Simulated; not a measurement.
# CH8N2Si2: what the fields show

Input file:

```
crystal:
  periodic: [false, false, false]
  atoms:
    - { symbol: "N", position_ang: [-1.691, -1.53, 0.0523] }
    - { symbol: Si, position_ang: [-0.1557, -1.0207, -0.2684] }
    - { symbol: "N", position_ang: [-0.0524, 0.1128, 0.9874] }
    - { symbol: C, position_ang: [0.9758, 1.1362, 0.4145] }
    - { symbol: Si, position_ang: [0.3461, 0.8115, -1.4321] }
    - { symbol: H, position_ang: [-2.2302, -0.6372, 0.3648] }
    - { symbol: H, position_ang: [-1.7223, -2.1129, 0.8417] }
    - { symbol: H, position_ang: [0.8604, -2.072, 0.0088] }
    - { symbol: H, position_ang: [0.3378, -0.3126, 1.8905] }
    - { symbol: H, position_ang: [1.9705, 0.9114, 0.5859] }
    - { symbol: H, position_ang: [-0.71594, 0.89278, 1.16891] }
    - { symbol: H, position_ang: [1.5145, 0.7957, -2.3483] }
    - { symbol: H, position_ang: [-0.8293, 1.733, -1.855] }
basis:
  gaussian: { orbitals: "6-31G" }
hamiltonian:
  xc: pbe0
  dispersion: d4
relax:
  f_tol: 0.02
  max_steps: 50
output:
  orbitals: {}
```

Launched as:

```sh
dft run input.yaml --threads 1 --pin off --max-ram 2048MiB --backend cpu --events-out ev --progress --plain --runs-dir out
```

The fields are those of the relaxed geometry.

Method: RKS PBE0-D4/6-31G.

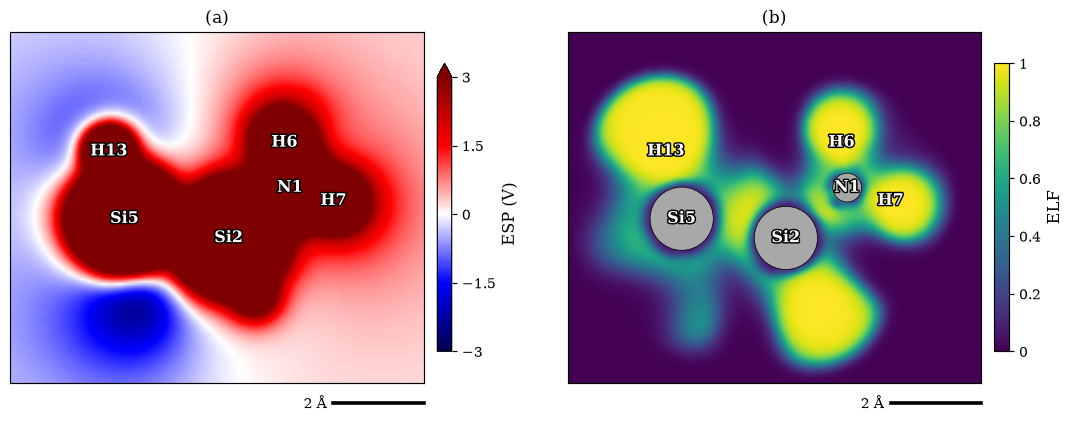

Figure 1. (a) electrostatic potential; (b) electron localisation function on the plane of atoms Si2, Si5 and H13. Grey discs cover the atomic cores in the ELF map.

### Read the bonding off the picture.

Atoms in the plane: N, Si and H.
Si–N (1.75 Å): the ELF peaks at about 0.90 between the atoms (a shared but strongly polarised pair).
Si–Si (2.34 Å): the ELF peaks at about 0.90 between the atoms: a covalent bond.
N–H (1.01 Å): the ELF climbs to about 1 towards the hydrogen, as it does in any bond to H (an ordinary covalent bond to hydrogen).
In this plane, outside the dense part of the molecule, the potential is most negative (−2.3 V) near C4, which lies off the plane.

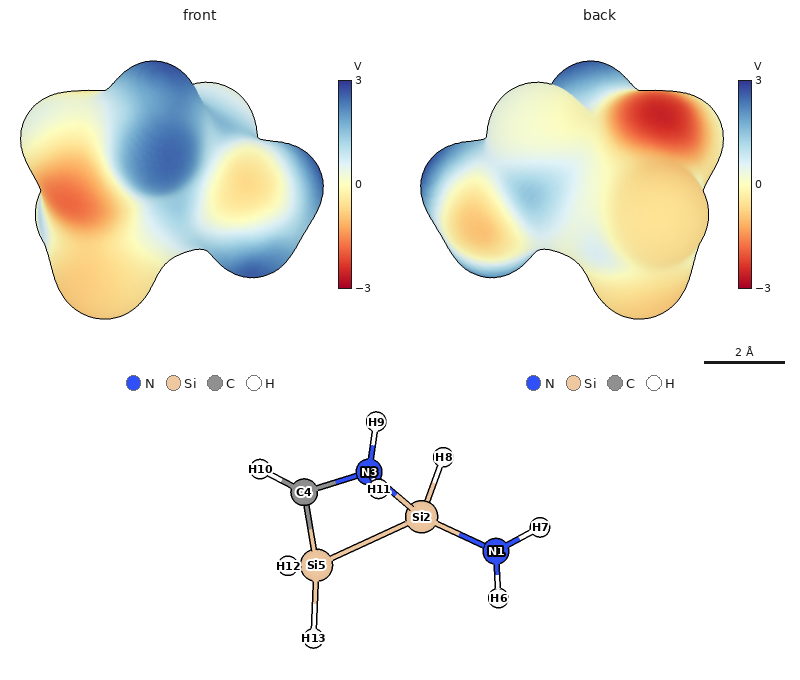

Figure 2. The electrostatic potential painted on the density surface at 0.004 e/bohr³, seen from the front and from behind; the colour scale runs from red (negative) to blue (positive). The bare structure is drawn below in the same view.

### Describe the electrostatic potential map.

The most negative region (about −2.5 V) lies over C4, the most positive (about +2.7 V) over H7 and H9.

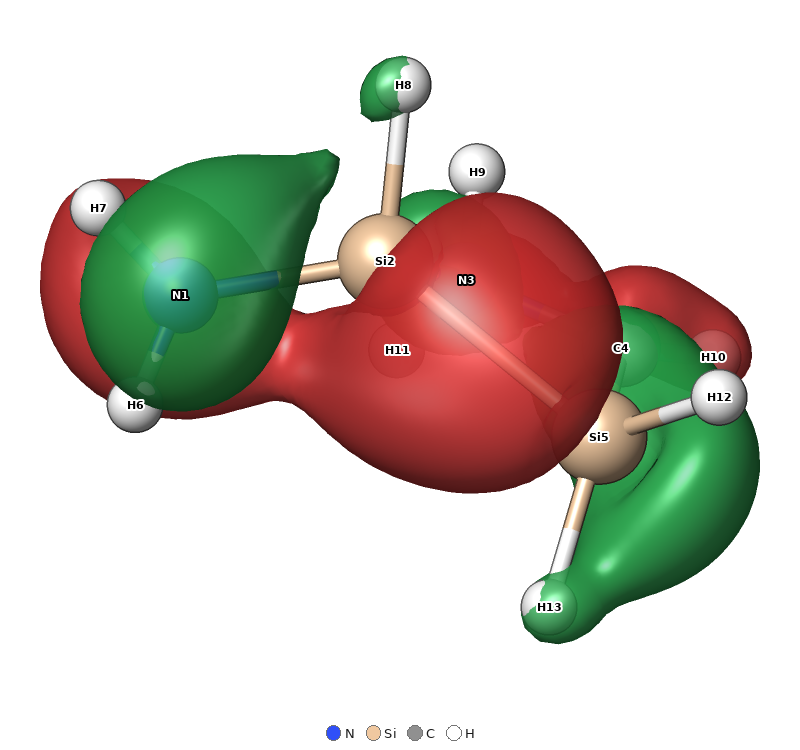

Figure 3. The HOMO−1 at ±0.1 Å⁻³ᐟ² (green and red are the two phases), seen at an oblique angle.

### Where does this orbital lie, and at what energy?

It lies mainly on N1 (about 35 %), Si2 (about 20 %), Si5 (about 20 %) and C4 (about 5 %). Its energy is −7.35 eV.

The PBE0-D4/6-31G relaxation behind this (13 atoms in its input) needed 49 s (wall time) on one thread of Intel Xeon 6975P-C (Granite Rapids), with a peak memory of 0.19 GiB. The host was shared with other jobs. The program was a development build.
